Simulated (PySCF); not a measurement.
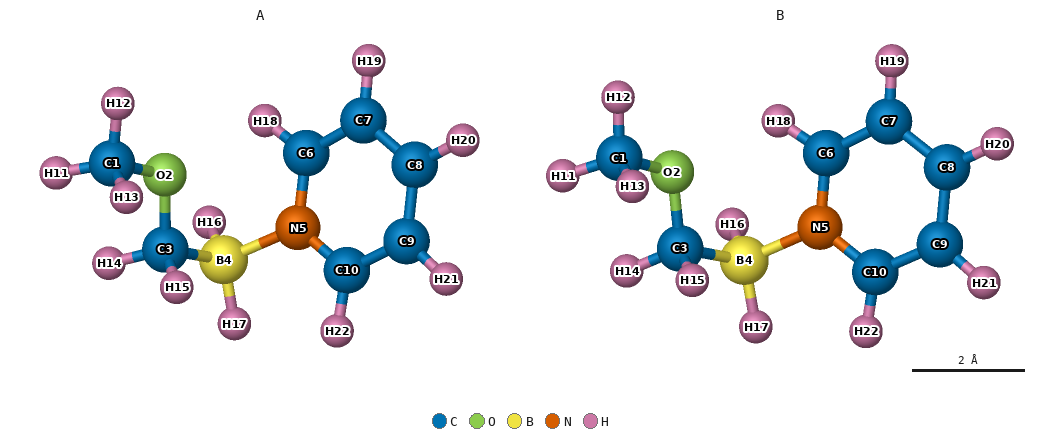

Two geometries of C$_{7}$H$_{12}$BNO, drawn at one scale. One is the start of a relaxation, the other its converged end. The picture is a ball-and-stick view, seen at a tilt.

These are results of PySCF 2.14.0, density-fitted response routines, PBE0-D3(BJ)/def2-SVP geometry optimisation, gas phase, not measurements. 

### Which of the two is the end point?

Structure B is the relaxed one. The start comes from GFN2-xTB. Its atoms were then displaced at random by about 0.01 Å. The energy falls by 18.9 kJ/mol in 9 geometry steps. The largest move after the best rigid fit is that of H21, 0.50 Å. Largest moves by element: H 0.50 Å, C 0.31 Å, O 0.25 Å, B 0.15 Å, N 0.14 Å. Some distances before and after: C1–H11 1.068 → 1.109 Å, B4–H17 1.186 → 1.226 Å, B4–H16 1.199 → 1.226 Å, N5–C10 1.314 → 1.339 Å. Bond angles that change, for instance: H11–C1–H13 112.4° → 107.3°, C3–B4–N5 101.9° → 106.9°, O2–C1–H12 105.6° → 108.5°. Cost: 3.6 min on 1 thread of Arm Neoverse V2, with other jobs on the host.
